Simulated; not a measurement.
# A field across six layers of honeycomb AlN

Six layers of honeycomb AlN in a weak electric field along the normal (PBE-D3(BJ) in the unnamed code), with the atoms held in place. The curve is the change of the local field over that of the applied one, averaged over planes and then over 2.8 Å along z; ticks mark the 6 atomic layers.

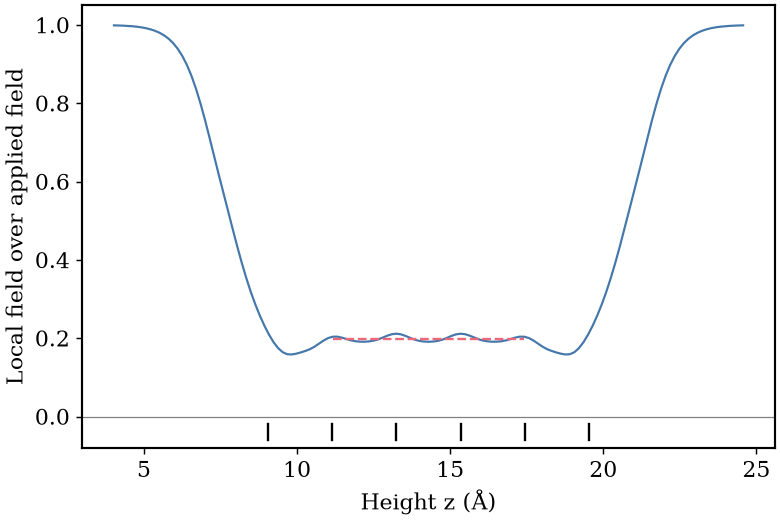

At the edges of the plot the field comes close to the applied one. In the middle it averages 0.20 of the applied field (dashed), whose inverse, about 5.0, is a rough figure for the permittivity of the interior across the layers, from the electrons alone since the atoms are held. The sheet is a model: the run doesn't tell whether it can be made.

Values given without a source come from calculations.

Wall times in the study that this comes from, which may hold more runs than are used here (unnamed code, PBE-D3(BJ), AlN, 12 atoms, k-mesh 18×18×1, cutoff 420 eV), all on 2 threads of Arm Neoverse V2, shared host:

| run | runs | wall time |
| --- | --- | --- |
| SCF, bands and DOS | 1 | 35 s |
| SCF and bands | 4 | 38 to 40 s each |
